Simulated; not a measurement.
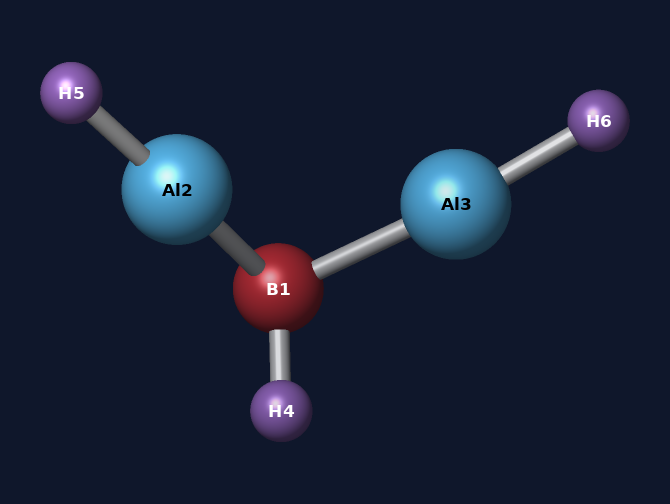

Atoms carry their numbers in the input. The computed structure is the end point of a PBE0-D4/def2-TZVP optimisation. No frequency run is at hand to confirm it as a minimum.

Which atoms are bonded, and how long are the bonds?

```json
{"bond": "B1–Al2", "length (Å)": "1.970"}
{"bond": "B1–Al3", "length (Å)": "1.970"}
{"bond": "B1–H4", "length (Å)": "1.212"}
{"bond": "Al2–H5", "length (Å)": "1.594"}
{"bond": "Al3–H6", "length (Å)": "1.594"}
```

The PBE0-D4/def2-TZVP relaxation behind this (6 atoms in its input) took 24 s (wall time) on 2 threads of Arm Neoverse V1. The host was shared, and the program was a development build.
